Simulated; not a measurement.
# States layer by layer in 16 layers of AlP(110)

The density of states of 16 layers of AlP(110), projected onto the atoms of each layer (PBE, 8 × 6 k-points in the plane). Symbols along the top name the layers, the dashed line is the valence edge. The brightest or darkest 1 % of values share one colour.

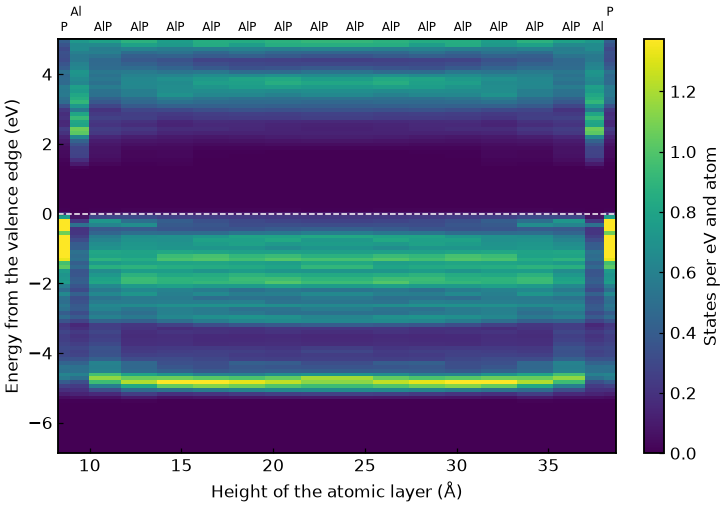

On this mesh of k-points the gap is 1.17 eV, and no layer has states in it. In the top 1 eV of the valence band the P layers at 8.6 and 38.4 Å have the most states per atom (1.66 per eV), in the lowest 1 eV of the conduction band the Al layers at 9.2 and 37.7 Å (0.21). Only some of the empty bands were computed, so the map stops below the last of them and may lack states near its top.

Run time: 54 s on 8 threads of Arm Neoverse V1, shared host (SCF and DOS, PBE, AlP, 32 atoms, k-mesh 8×6×1, cutoff 420 eV).
